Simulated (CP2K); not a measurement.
**BNH4 (SMILES BN) at B3LYP/6-31G(d) (spherical functions)**

What is the vertical ionisation energy of BNH4 at B3LYP/6-31G* (spherical functions)? 

Program for the calculation: CP2K 2026.2.

### Step 1. The molecule

BNH4 has 6 atoms, charge 0, and is taken as a singlet. As SMILES, `BN`. The coordinates come from a PBE0-D4/def2-TZVP relaxation.

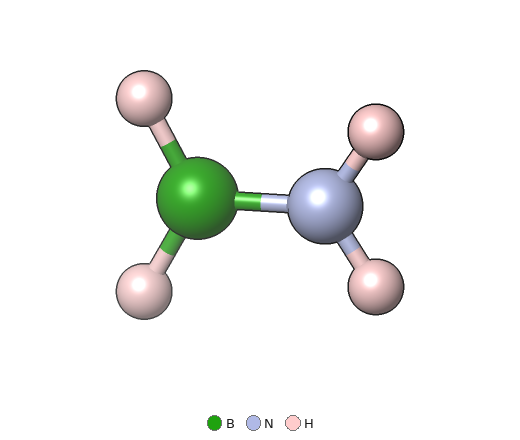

Viewed from a chosen angle; boron green, nitrogen light blue, hydrogen pink.

### Step 2. A single-point energy at B3LYP/6-31G(d) (spherical functions)

Contents of mol.inp:

```
&GLOBAL
  PROJECT_NAME mol
  RUN_TYPE ENERGY
  PRINT_LEVEL MEDIUM
&END GLOBAL

&FORCE_EVAL
  METHOD QUICKSTEP
  &DFT
    BASIS_SET_FILE_NAME ./6_31gs.basis
    POTENTIAL_FILE_NAME POTENTIAL
    CHARGE 0
    MULTIPLICITY 1
    &QS
      METHOD GAPW
      EPS_DEFAULT 1.0E-10
    &END QS
    &MGRID
      CUTOFF 280
      REL_CUTOFF 50
      NGRIDS 4
    &END MGRID
    &POISSON
      PERIODIC NONE
      POISSON_SOLVER MULTIPOLE
    &END POISSON
    &SCF
      SCF_GUESS ATOMIC
      EPS_SCF 1.0E-07
      MAX_SCF 150
      ADDED_MOS 10
      &DIAGONALIZATION
        ALGORITHM STANDARD
      &END DIAGONALIZATION
      &MIXING
        METHOD DIRECT_P_MIXING
        ALPHA 0.4
      &END MIXING
    &END SCF
    &XC
      &XC_FUNCTIONAL
        &HYB_GGA_XC_B3LYP
        &END HYB_GGA_XC_B3LYP
      &END XC_FUNCTIONAL
      &HF
        FRACTION 0.2
        &SCREENING
          EPS_SCHWARZ 1.0E-10
          SCREEN_ON_INITIAL_P F
        &END SCREENING
        &INTERACTION_POTENTIAL
          POTENTIAL_TYPE COULOMB
        &END INTERACTION_POTENTIAL
        &MEMORY
          MAX_MEMORY 1050
        &END MEMORY
      &END HF
    &END XC
    &PRINT
      &MOMENTS
        PERIODIC F
        REFERENCE COM
        MAX_MOMENT 1
      &END MOMENTS
      &MO ON
        ENERGIES T
        OCCUPATION_NUMBERS T
        NDIGITS 6
        &EACH
          QS_SCF 0
        &END EACH
        ADD_LAST NUMERIC
      &END MO
      &LOWDIN ON
      &END LOWDIN
      &HIRSHFELD OFF
      &END HIRSHFELD
      &MO_MOLDEN ON
        NDIGITS 8
      &END MO_MOLDEN
    &END PRINT
  &END DFT
  &SUBSYS
    &CELL
      ABC [angstrom] 8.3 9.7 8.9
      PERIODIC NONE
    &END CELL
    &COORD
      B     -0.128200    -0.679600    -0.025600
      N      0.146100     0.677400     0.010800
      H      0.225800    -1.368000     0.887500
      H     -0.712000    -1.128700    -0.969200
      H     -0.121600     1.313700    -0.720800
      H      0.632000     1.121400     0.771300
    &END COORD
    &TOPOLOGY
      &CENTER_COORDINATES
      &END CENTER_COORDINATES
    &END TOPOLOGY
    &KIND B
      BASIS_SET 6-31Gs
      POTENTIAL ALL
      LEBEDEV_GRID 194
      RADIAL_GRID 100
    &END KIND
    &KIND N
      BASIS_SET 6-31Gs
      POTENTIAL ALL
      LEBEDEV_GRID 194
      RADIAL_GRID 100
    &END KIND
    &KIND H
      BASIS_SET 6-31Gs
      POTENTIAL ALL
      LEBEDEV_GRID 194
      RADIAL_GRID 100
    &END KIND
  &END SUBSYS
&END FORCE_EVAL
```

Run with:

```bash
$ OMP_NUM_THREADS=1 cp2k.psmp -i mol.inp -o mol.out
```

What it wrote:

```text
CP2K| version string:                                       CP2K version 2026.2
[...]
 GLOBAL| Method name                                                        CP2K
[...]
 GLOBAL| Run type                                                         ENERGY
[...]
 DFT| Spin restricted Kohn-Sham (RKS) calculation                            RKS
 DFT| Multiplicity                                                             1
[...]
 DFT| Charge                                                                   0
[...]
 FUNCTIONAL| HYB_GGA_XC_B3LYP:
[...]
 QS| Method:                                                                GAPW
[...]
 QS| Density cutoff [a.u.]:                                                140.0
[...]
 QS| Relative density cutoff [a.u.]:                                        25.0
[...]
                             - Atoms:                                          6
[...]
                             - Spherical basis functions:                     36
[...]
 Number of electrons:                                                         16
[...]
     1 P_Mix/Diag. 0.40E+00    1.4     0.78344479       -82.1985854464 -8.22E+01
[...]
    15 DIIS/Diag.  0.14E-06    0.8     0.00000007       -82.0376689814 -5.40E-13
  *** SCF run converged in    15 steps ***
[...]
  Overlap energy of the core charge distribution:               0.00001713989944
  Self energy of the core charge distribution:                -69.69381038746909
  Core Hamiltonian energy:                                    -11.64734971151447
  Hartree energy:                                              26.19470301572317
  Exchange-correlation energy:                                 -4.26727387008269
  Hartree-Fock Exchange energy:                                -2.38960847174615
[...]
                     Mulliken Population Analysis
 #  Atom  Element  Kind  Atomic population                           Net charge
       1     B        1          4.901395                              0.098605
       2     N        2          7.664852                             -0.664852
       3     H        3          1.044021                             -0.044021
       4     H        3          1.043533                             -0.043533
       5     H        3          0.673085                              0.326915
       6     H        3          0.673115                              0.326885
 # Total charge                             16.000000                 -0.000000
[...]
  Dipole moment [Debye]
    X=  0.4264932E+00 Y=  0.2108422E+01 Z=  0.5576114E-01  Total=      2.1518482
 ENERGY| Total FORCE_EVAL ( QS ) energy [hartree]            -82.037668981441669
[...]
```

Run time: 13 s. Hardware: 1 thread of Arm Neoverse V2, shared host; peak memory 0.45 GiB.

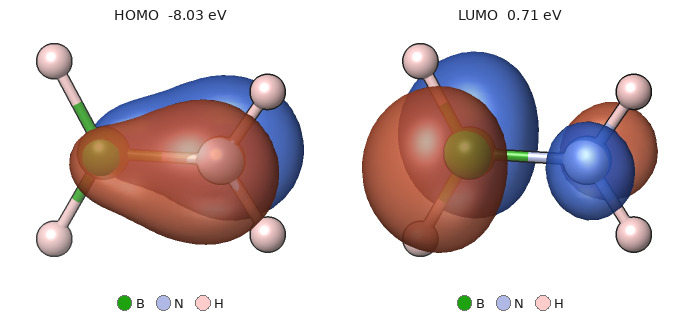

Frontier orbitals of this run, surfaces at ±0.2 Å^-3/2.

### Step 3. The doublet cation

Contents of gas.inp:

```
&FORCE_EVAL
    METHOD QUICKSTEP
    &DFT
        BASIS_SET_FILE_NAME ./6_31gs.basis
        POTENTIAL_FILE_NAME POTENTIAL
        CHARGE 1
        MULTIPLICITY 2
        LSD T
        &QS
            METHOD GAPW
            EPS_DEFAULT 1.0E-10
        &END
        &MGRID
            CUTOFF 280
            REL_CUTOFF 50
            NGRIDS 4
        &END
        &POISSON
            PERIODIC NONE
            POISSON_SOLVER MULTIPOLE
        &END
        &SCF
            SCF_GUESS ATOMIC
            EPS_SCF 1.0E-06
            MAX_SCF 30
            &OT
                MINIMIZER CG
                PRECONDITIONER FULL_SINGLE_INVERSE
            &END
            &OUTER_SCF
                EPS_SCF 1.0E-06
                MAX_SCF 8
            &END
        &END
        &XC
            &XC_FUNCTIONAL
                &HYB_GGA_XC_B3LYP
                &END
            &END
            &HF
                FRACTION 0.2
                &SCREENING
                    EPS_SCHWARZ 1.0E-10
                &END
                &MEMORY
                    MAX_MEMORY 1050
                &END
            &END
        &END
        &PRINT
            &MOMENTS
                PERIODIC F
                REFERENCE COM
                MAX_MOMENT 1
            &END
            &MO_CUBES
                NLUMO 5
                NHOMO -1
                WRITE_CUBE F
            &END
            &LOWDIN ON
            &END
            &HIRSHFELD OFF
            &END
        &END
    &END
    &SUBSYS
        &CELL
            ABC 8.3 9.7 8.9
            PERIODIC NONE
        &END
        &COORD
            B      4.061800     4.197550     4.465250
            N      4.336100     5.554550     4.501650
            H      4.415800     3.509150     5.378350
            H      3.478000     3.748450     3.521650
            H      4.068400     6.190850     3.770050
            H      4.822000     5.998550     5.262150
        &END
        &KIND B
            BASIS_SET 6-31Gs
            POTENTIAL ALL
            LEBEDEV_GRID 194
            RADIAL_GRID 100
        &END
        &KIND N
            BASIS_SET 6-31Gs
            POTENTIAL ALL
            LEBEDEV_GRID 194
            RADIAL_GRID 100
        &END
        &KIND H
            BASIS_SET 6-31Gs
            POTENTIAL ALL
            LEBEDEV_GRID 194
            RADIAL_GRID 100
        &END
    &END
&END

&GLOBAL
    PROJECT_NAME gas
    RUN_TYPE ENERGY
    PRINT_LEVEL MEDIUM
&END
```

Run with:

```bash
$ OMP_NUM_THREADS=1 cp2k.psmp -i gas.inp > gas.out 2>&1
```

What it wrote:

```text
CP2K| version string:                                       CP2K version 2026.2
[...]
 GLOBAL| Method name                                                        CP2K
[...]
 GLOBAL| Run type                                                         ENERGY
[...]
 DFT| Spin unrestricted (spin-polarized) Kohn-Sham calculation               UKS
 DFT| Multiplicity                                                             2
[...]
 DFT| Charge                                                                   1
[...]
 FUNCTIONAL| HYB_GGA_XC_B3LYP:
[...]
 QS| Method:                                                                GAPW
[...]
 QS| Density cutoff [a.u.]:                                                140.0
[...]
 QS| Relative density cutoff [a.u.]:                                        25.0
[...]
                             - Atoms:                                          6
[...]
                             - Spherical basis functions:                     36
[...]
 Number of electrons:                                                          8
[...]
     1 OT CG       0.80E-01    2.0     0.53952562       -71.8768550770 -7.19E+01
[...]
     1 OT CG       0.80E-01    2.6     0.00000072       -81.6265302560 -6.47E-12
  *** SCF run converged in     1 steps ***
[...]
  Overlap energy of the core charge distribution:               0.00001713989944
  Self energy of the core charge distribution:                -69.69381038746909
  Core Hamiltonian energy:                                    -11.90125475749000
  Hartree energy:                                              26.54912634366918
  Exchange-correlation energy:                                 -4.00940849025363
  Hartree-Fock Exchange energy:                                -2.33535393614178
[...]
                     Mulliken Population Analysis
 #  Atom  Element  Kind  Atomic population (alpha,beta) Net charge  Spin moment
       1     B        1         2.455277     2.369721     0.175001     0.085556
       2     N        2         4.126617     3.246830    -0.373446     0.879787
       3     H        3         0.451109     0.410055     0.138835     0.041054
       4     H        3         0.450723     0.409927     0.139350     0.040796
       5     H        3         0.258129     0.281735     0.460136    -0.023605
       6     H        3         0.258144     0.281732     0.460124    -0.023588
 # Total charge and spin        8.000000     7.000000     1.000000     1.000000
[...]
  Dipole moment [Debye]
    X=  0.4336597E+00 Y=  0.2134154E+01 Z=  0.5636738E-01  Total=      2.1784972
[...]
 HOMO - LUMO gap [eV] :    1.737505
 ENERGY| Total FORCE_EVAL ( QS ) energy [hartree]            -81.626530256015130
[...]
```

Wall time 5.4 min (1 thread of Arm Neoverse V2, shared host); peak memory 0.54 GiB.

### Step 4. What came out

At B3LYP/6-31G* (spherical functions):

| quantity | value |
| --- | --- |
| singlet BNH4: total energy | -82.03767 Eh |
| singlet BNH4: dipole moment | 2.15 D |
| singlet BNH4: HOMO energy | -8.03 eV |
| singlet BNH4: LUMO energy | 0.71 eV |
| singlet BNH4: HOMO–LUMO gap | 8.75 eV |
| doublet cation: total energy | -81.62653 Eh |
| doublet cation: HOMO energy (highest over α and β) | -16.03 eV |
| doublet cation: LUMO energy (lowest over α and β) | -14.29 eV |
| doublet cation: ⟨S²⟩ | 0.759 |
| vertical ionisation energy (to the doublet cation) | 11.188 eV |

Removing an electron at fixed nuclei costs 11.19 eV (1079 kJ/mol). −ε(HOMO) before ionisation, 8.03 eV, is 3.16 eV below this ionisation energy.
